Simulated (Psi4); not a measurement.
Energy and gradient calculation, with input and output: SiH3F (part 1 of 2)

System: SiH3F, multiplicity 3.
Method: CAM-B3LYP/def2-TZVPP, UKS (Psi4 1.11).

The geometry is that of the parent species in another charge or spin state. The geometry comes from this level: PBE0-D4/def2-TZVP.

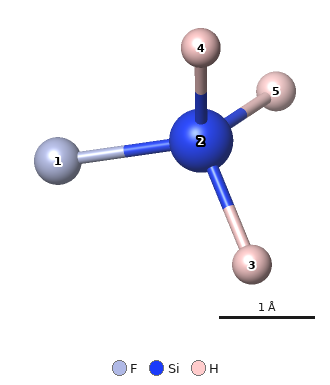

Fig. 1: The input geometry (ball-and-stick view, seen at a tilt; atoms are numbered from 1 in the order of the input).

## Summary

| quantity | value |
| --- | --- |
| outcome | converged |
| total energy | −390.943614 hartree |
| basis functions | 115 |
| largest force | 3.279 eV/Å |
| ⟨S²⟩ | 2.007 |
| dipole moment | 1.44 D |
| hardware | 1 thread of Intel Xeon @ 2.80GHz (Skylake/Cascade Lake), 24 GiB of memory available, shared host |
| wall time | 1.7 min |
| peak memory | 0.84 GiB |

## Input file (job.in)
```
memory 1.6 GB

molecule system {
  0 3
  F
  Si 1 R2
  H 2 R3 1 A3
  H 2 R4 3 A4 1 D4
  H 2 R5 4 A5 3 D5

  R2 = 1.59994
  R3 = 1.481757
  A3 = 108.32834
  R4 = 1.48166
  A4 = 110.58575
  D4 = 118.57536
  R5 = 1.481652
  A5 = 110.58883
  D5 = -122.84593
  symmetry c1
  no_reorient
  no_com
}

set basis def2-TZVPP
set reference uks
set puream true
set e_convergence 1e-09
set d_convergence 1e-08
set scf_type pk
set dft_radial_points 99
set dft_spherical_points 590
set maxiter 100

e_tot, wfn = gradient('cam-b3lyp', return_wfn=True)
oeprop(wfn, 'LOWDIN_CHARGES', 'MULLIKEN_CHARGES', 'WIBERG_LOWDIN_INDICES')
print_variables()
```

Run as:
```bash
psi4 job.in job.out -n 1
```

## Output
```
Psi4 1.11 release

gradient() will perform analytic gradient computation.

   => Loading Basis Set <=

    Name: DEF2-TZVPP
    Role: ORBITAL
    Keyword: BASIS

         ---------------------------------------------------------
                                   SCF
                              UKS Reference
                        1 Threads,   1525 MiB Core
         ---------------------------------------------------------

  ==> Geometry <==

    Molecular point group: c1
    Full point group: C1

    Geometry (in Angstrom), charge = 0, multiplicity = 3:

       Center              X                  Y                   Z               Mass
    ------------   -----------------  -----------------  -----------------  -----------------
         F            0.000001639913     0.000003078349    -1.020177169342    18.998403162730
         SI           0.000001639913     0.000003078349     0.579762830658    27.976926534650
         H            0.000001639913    -1.406584466948     1.045719142413     1.007825032230
         H           -1.218091463631     0.703168043285     1.045729115688     1.007825032230
         H            1.218013386391     0.703272939979     1.045758041222     1.007825032230

  Running in c1 symmetry.

  Rotational constants: A =      2.81841  B =      0.47522  C =      0.47522 [cm^-1]
  Rotational constants: A =  84493.71460  B =  14246.69973  C =  14246.59579 [MHz]
  Nuclear repulsion =   63.042811053705492

  Charge       = 0
  Multiplicity = 3
  Electrons    = 26
  Nalpha       = 14
  Nbeta        = 12

  ==> Algorithm <==

  SCF Algorithm Type is PK.
  DIIS enabled.
  MOM disabled.
  Fractional occupation disabled.
  Guess Type is SAD.
  Energy threshold   = 1.00e-09
  Density threshold  = 1.00e-08
  Integral threshold = 1.00e-12

  ==> Primary Basis <==

  Basis Set: DEF2-TZVPP
    Blend: DEF2-TZVPP
    Number of shells: 43
    Number of basis functions: 115
    Number of Cartesian functions: 129
    Spherical Harmonics?: true
    Max angular momentum: 3

  ==> DFT Potential <==

   => LibXC <=

    Version 7.1.2

   => Composite Functional: CAM-B3LYP <=

    CAM-B3LYP Hyb-GGA Exchange-Correlation Functional

    Deriv               =              1
    GGA                 =           TRUE
    Meta                =          FALSE

    Exchange Hybrid     =           TRUE
    MP2 Hybrid          =          FALSE

   => Exchange Functionals <=

    0.3500         Becke 88 [omega = 0.3300]
    0.4600   Short-range recipe for B88 functional - erf [omega = 0.3300]

   => Exact (HF) Exchange <=

    0.4600            HF,LR [omega = 0.3300]
    0.1900               HF

   => Correlation Functionals <=

    0.1900   Vosko, Wilk & Nusair (VWN5)
    0.8100   Lee, Yang & Parr

   => LibXC Density Thresholds  <==

    XC_HYB_GGA_XC_CAM_B3LYP:  1.00E-14

   => Molecular Quadrature <=

    Radial Scheme          =       TREUTLER
    Pruning Scheme         =           NONE
    Nuclear Scheme         =       TREUTLER

    Blocking Scheme        =         OCTREE
    BS radius alpha        =              1
    Pruning alpha          =              1
    Radial Points          =             99
    Spherical Points       =            590
    Total Points           =         280839
    Total Blocks           =           2101
    Max Points             =            256
    Max Functions          =            115
    Weights Tolerance      =       1.00E-15

  ==> Integral Setup <==

  Using in-core PK algorithm.
   Calculation information:
      Number of atoms:                   5
      Number of AO shells:              43
      Number of primitives:             71
      Number of atomic orbitals:       129
      Number of basis functions:       115

      Integral cutoff                 1.00e-12
      Number of threads:                 1

  Performing in-core PK
  Using 66743355 doubles for integral storage.
  We computed 433037 shell quartets total.
  Whereas there are 447931 unique shell quartets.

  Computing range-separated integrals for PK
  We computed 433037 wK shell quartets total.
  Whereas there are 447931 wK unique shell quartets.

  ==> DiskJK: Disk-Based J/K Matrices <==

    J tasked:                  Yes
    K tasked:                  Yes
    wK tasked:                 Yes
    Omega:               3.300E-01
    Memory [MiB]:             1029
    Schwarz Cutoff:          1E-12

  Cached 14.3% of DFT collocation blocks in 0.108 [GiB].

  Minimum eigenvalue in the overlap matrix is 4.3567943730E-03.
  Reciprocal condition number of the overlap matrix is 8.7405267404E-04.
    Using symmetric orthogonalization.

  ==> Pre-Iterations <==

  SCF Guess: Superposition of Atomic Densities via on-the-fly atomic UHF (no occupation information).

   -------------------------
    Irrep   Nso     Nmo
   -------------------------
     A        115     115
   -------------------------
    Total     115     115
   -------------------------

  ==> Iterations <==

                        Total Energy        Delta E     RMS |[F,P]|

   @UKS iter SAD:  -390.69755306270542   -3.90698e+02   0.00000e+00
   @UKS iter   1:  -390.87294051385675   -1.75387e-01   3.95170e-03 ADIIS/DIIS
   @UKS iter   2:  -390.78738826149004    8.55523e-02   6.10373e-03 ADIIS/DIIS
   @UKS iter   3:  -390.93873296757329   -1.51345e-01   9.67661e-04 ADIIS/DIIS
   @UKS iter   4:  -390.94278326379805   -4.05030e-03   1.25612e-04 ADIIS/DIIS
   @UKS iter   5:  -390.94329903210894   -5.15768e-04   5.96505e-05 DIIS
   @UKS iter   6:  -390.94346839933314   -1.69367e-04   4.37051e-05 DIIS
   @UKS iter   7:  -390.94355019566586   -8.17963e-05   1.98819e-05 DIIS
   @UKS iter   8:  -390.94357200102922   -2.18054e-05   8.36872e-06 DIIS
   @UKS iter   9:  -390.94357720064835   -5.19962e-06   3.95314e-06 DIIS
   @UKS iter  10:  -390.94357888540230   -1.68475e-06   2.98908e-06 DIIS
   @UKS iter  11:  -390.94358041990273   -1.53450e-06   2.63965e-06 DIIS
   @UKS iter  12:  -390.94358132006346   -9.00161e-07   2.46705e-06 DIIS
   @UKS iter  13:  -390.94358272634327   -1.40628e-06   2.45616e-06 DIIS
   @UKS iter  14:  -390.94358274962423   -2.32810e-08   2.44727e-06 DIIS
   @UKS iter  15:  -390.94358307666107   -3.27037e-07   2.44120e-06 DIIS
   @UKS iter  16:  -390.94358786087031   -4.78421e-06   2.32876e-06 DIIS
   @UKS iter  17:  -390.94360295927748   -1.50984e-05   3.85459e-06 DIIS
   @UKS iter  18:  -390.94360578228128   -2.82300e-06   6.61294e-06 DIIS
   @UKS iter  19:  -390.94361081812178   -5.03584e-06   1.05266e-05 DIIS
   @UKS iter  20:  -390.94361030900984    5.09112e-07   3.14768e-06 DIIS
   @UKS iter  21:  -390.94361329727468   -2.98826e-06   1.27398e-06 DIIS
   @UKS iter  22:  -390.94361425611618   -9.58841e-07   3.42586e-06 DIIS
   @UKS iter  23:  -390.94361440105757   -1.44941e-07   3.38505e-07 DIIS
   @UKS iter  24:  -390.94361446293141   -6.18738e-08   1.47159e-07 DIIS
   @UKS iter  25:  -390.94361446213964    7.91772e-10   3.20012e-07 DIIS
   @UKS iter  26:  -390.94361446347961   -1.33997e-09   1.06556e-08 DIIS
   @UKS iter  27:  -390.94361446344334    3.62661e-11   6.13537e-08 DIIS
   @UKS iter  28:  -390.94361446350183   -5.84919e-11   1.14602e-08 DIIS
   @UKS iter  29:  -390.94361446350473   -2.89901e-12   7.99827e-09 DIIS
  Energy and wave function converged.

  ==> Post-Iterations <==

   Electrons on quadrature grid:
      Nalpha   =   14.0000000072 ; deviation = 7.189e-09
      Nbeta    =   11.9999999215 ; deviation = -7.854e-08
      Ntotal   =   25.9999999286 ; deviation = -7.135e-08

   @Spin Contamination Metric:   6.645583698E-03
   @S^2 Expected:                2.000000000E+00
   @S^2 Observed:                2.006645584E+00
   @S   Expected:                1.000000000E+00
   @S   Observed:                1.000000000E+00

    Orbital Energies [Eh]
    ---------------------

    Alpha Occupied:

       1A    -66.246787     2A    -24.777238     3A     -5.405594
       4A     -3.768935     5A     -3.763551     6A     -3.761627
       7A     -1.296551     8A     -0.695750     9A     -0.584432
      10A     -0.559515    11A     -0.547040    12A     -0.491996
      13A     -0.441871    14A     -0.139206

    Alpha Virtual:

      15A      0.062226    16A      0.064799    17A      0.080295
      18A      0.167833    19A      0.185643    20A      0.197713
      21A      0.233170    22A      0.248894    23A      0.259634
      24A      0.306912    25A      0.314705    26A      0.396178
      27A      0.468711    28A      0.545941    29A      0.564524
      30A      0.652219    31A      0.655724    32A      0.676719
      33A      0.688291    34A      0.764145    35A      0.777716
      36A      0.855214    37A      0.886182    38A      0.893987
      39A      0.951636    40A      0.954730    41A      0.973491
      42A      0.998355    43A      1.076229    44A      1.083474
      45A      1.238714    46A      1.240380    47A      1.252368
      48A      1.327096    49A      1.342963    50A      1.375775
      51A      1.389407    52A      1.402773    53A      1.412397
      54A      1.456757    55A      1.604433    56A      1.630231
      57A      1.644706    58A      2.126092    59A      2.129106
      60A      2.431222    61A      2.448262    62A      2.557313
      63A      2.627214    64A      2.692286    65A      2.734405
      66A      3.133522    67A      3.154091    68A      3.201568
      69A      3.265366    70A      3.293007    71A      3.310715
      72A      3.363826    73A      3.365510    74A      3.441871
      75A      3.472900    76A      3.535102    77A      3.592719
      78A      3.606521    79A      3.622274    80A      3.661623
      81A      3.706807    82A      3.771429    83A      3.794403
      84A      3.888750    85A      3.925730    86A      3.966681
      87A      3.969902    88A      4.039897    89A      4.058899
      90A      4.084255    91A      4.404009    92A      4.515463
      93A      4.555565    94A      4.644452    95A      4.651664
      96A      5.246640    97A      5.247501    98A      5.393300
      99A      6.405109   100A      6.730624   101A      6.756422
     102A      6.914048   103A      6.914321   104A      6.946460
     105A      6.946699   106A      7.009635   107A      7.018853
     108A      7.326464   109A      8.367421   110A      8.367590
     111A      8.646383   112A      8.657920   113A      8.950646
     114A     12.153768   115A     56.898405

    Beta Occupied:

       1A    -66.244637     2A    -24.769847     3A     -5.403046
       4A     -3.763722     5A     -3.760574     6A     -3.758053
       7A     -1.279283     8A     -0.647496     9A     -0.537099
      10A     -0.529330    11A     -0.519645    12A     -0.411104

    Beta Virtual:
```
